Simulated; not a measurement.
## Electronic structure of F2GeH2O···HF in real space

```
atom    x (Å)    y (Å)    z (Å)
  Ge  -0.3565   0.2522   0.0331
   O  -0.7430   0.1547   1.7171
   H  -0.2882  -0.6094   2.1177
   F   1.3314  -0.2281  -0.1127
   H  -0.5688   1.6191  -0.5880
   F  -1.1521  -0.9699  -0.8807
   F   1.1273  -1.8386   1.8481
   H   1.5241  -1.3807   1.1316
```

These are results of an electronic-structure code, RKS PBE0-D4/def2-SVP, not measurements.

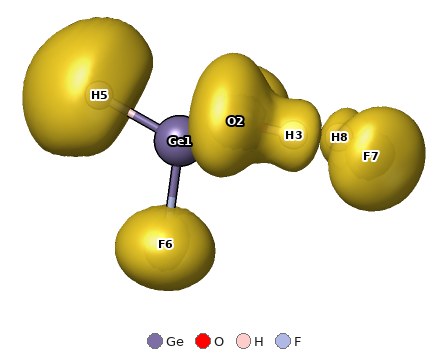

Figure 1. Isosurface of the ELF at 0.75 (yellow), seen from one side. Only the valence region is drawn (cores and ρ < 0.01 e/Å³ removed).

Where are the electrons localised?

Answer. The ELF exceeds this value in one region around a hydrogen nucleus, two regions wrapped around F (the valence shell of each), one joined region spread over several atoms (F, H), in which their bonds and any lone pairs are merged and one joined region spread over several atoms (H, O), in which their bonds and any lone pairs are merged.


F4···H8 (1.71 Å): the ELF dips to about 0.10 between them (by its geometry a hydrogen bond between the two molecules, with no shared pair). Ge–F (1.72 Å): the ELF peaks at about 0.80 in the valence shell of F, 0.5 Å from its nucleus, and is about 0.25 at the midpoint.

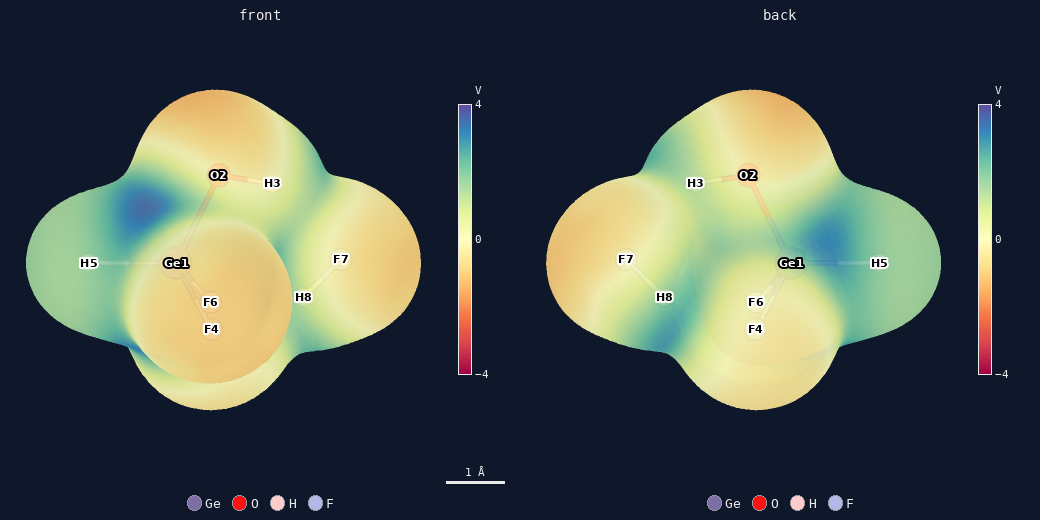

Figure 2. The electrostatic potential painted on the density surface at 0.004 e/bohr³, seen from the front and from behind; red is negative and blue positive.

Which sites attract a positive test charge, and which a negative one?

Answer. A positive charge is drawn to the negative regions and a negative charge to the positive ones. The most negative region (about −1.3 V, or −30 kcal/mol for a unit charge) lies over O2, the most positive (about +3.3 V, or +76 kcal/mol for a unit charge) over Ge1. O2 is a likely acceptor of a hydrogen bond.

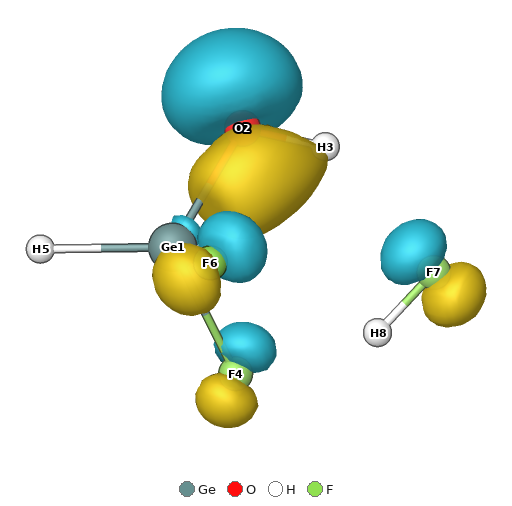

Figure 3. The HOMO−1 at ±0.2 Å⁻³ᐟ² (yellow and cyan are the two phases), seen at a tilt.

What is the character of this orbital?

Answer. It lies mainly on O2 (about 60 %), F6 (about 10 %), Ge1 (about 10 %) and F7 (about 10 %). Its energy is −10.66 eV.

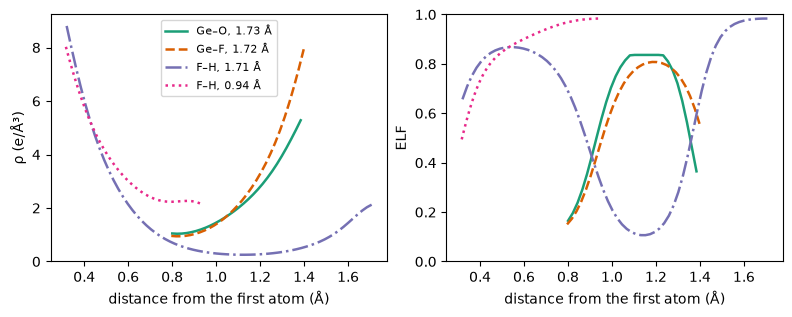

Figure 4. Electron density and electron localisation function along straight lines between neighbouring atoms. The curves leave out the atomic cores.

What can be read from the curves?

Answer. Ge–O (1.73 Å): ρ is about 1.1 e/Å³ halfway; the ELF peaks at about 0.85 in the valence shell of O, 0.6 Å from its nucleus, and is about 0.30 at the midpoint.
Ge–F (1.72 Å): ρ is about 0.96 e/Å³ halfway; the ELF peaks at about 0.80 in the valence shell of F, 0.5 Å from its nucleus, and is about 0.25 at the midpoint.
F4···H8 (1.71 Å): the density falls to about 0.25 e/Å³ on the way; the ELF dips to about 0.10 between them (a closed-shell contact with the geometry of a hydrogen bond).
F–H (0.94 Å): ρ at the midpoint is about 4.5 e/Å³; the ELF climbs to about 1 towards the hydrogen, as it does in any bond to H; an ordinary covalent bond to hydrogen.

Run time: the PBE0-D4/def2-SVP relaxation behind this (8 atoms in its input) took 29 s of wall time on 2 threads of Arm Neoverse V1, with a peak memory of 0.24 GiB. Launch command: `dft run input.yaml --threads 2 --pin off --max-ram 3072MiB --backend cpu --events-out ev --progress --plain --runs-dir out`. The host was shared, so the time is rough. The program was a development build.
